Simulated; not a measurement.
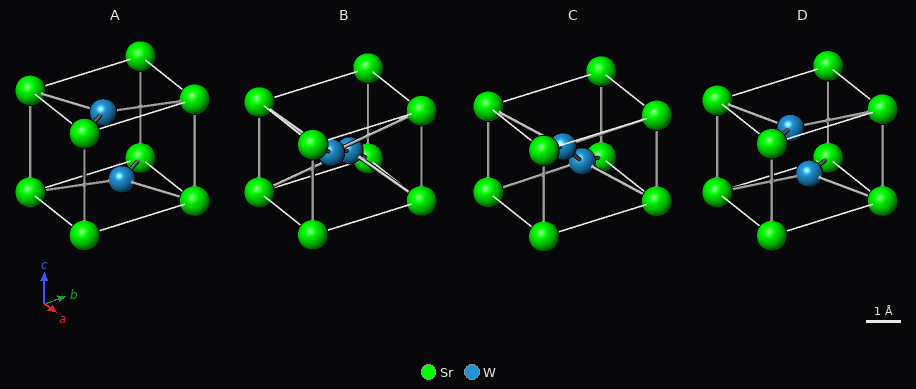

4 geometries from one relaxation of a crystal of SrW2 (a generated structure, set up in P-3m1) (coarse preliminary run), in shuffled order. The picture is a ball-and-stick view of the cell of the calculation, seen slightly off an axis.

Theory: DFT PBE, scalar-relativistic, plane waves, PAW. (plane-wave cutoff 420 eV; k-point mesh 6 × 6 × 6; occupations gaussian; smearing width 0.1 eV; no spin polarisation; cell and atoms relaxed; force threshold 0.04 eV/Å; at most 70 steps)

Question: Order the frames from highest to lowest energy.

Answer: A, D, C, B. They are steps 0, 2, 5, 11, at +2.086 eV per cell of the calculation, +0.952 eV per cell of the calculation, +0.487 eV per cell of the calculation relative to the last. Over 9 accepted moves (11 points after the start) the energy falls by 2.086 eV per cell of the calculation. The largest force component goes from 0.92 to 0.0018 eV/Å. The pressure goes from −5.96 to 0.05 GPa. The line search rejected the trial step at point 8 of the run, counted from 0. At 1 point the geometry stayed and the basis and grid were re-selected for the new cell (energy shift of 1.2 meV per cell of the calculation at most each time). The largest moves relative to the cell, 0.92 Å, are those of W atoms. Sr stays in place. The volume changes by −13.7 %, with a = b 5.014 → 4.949 Å (−1.3 %), c 3.168 → 2.807 Å (−11.4 %). Some distances before and after: W–W 4.089 → 2.946 Å, Sr–W 4.189 → 3.357 Å, W–W 2.908 → 3.538 Å, Sr–Sr 3.168 → 2.807 Å. New near contacts form: W–W (4.09 → 2.95 Å). Among the angles between lasting bonds that change: Sr–W–W 87.2° → 69.9°, Sr–W–W 92.8° → 110.1°, Sr–W–Sr 119.8° → 108.9°. The space group stays P-3m1 (No. 164).

Cost: the PBE cell relaxation behind this (3 atoms in its input) took 35 s of wall time on one thread of Arm Neoverse V2, with a peak memory of 0.36 GiB. Launch command: `dft run input.yaml --threads 1 --pin off --max-ram 2048MiB --backend cpu --events-out ev --progress --plain --runs-dir out`. The host was shared with other jobs. The program was a development build.
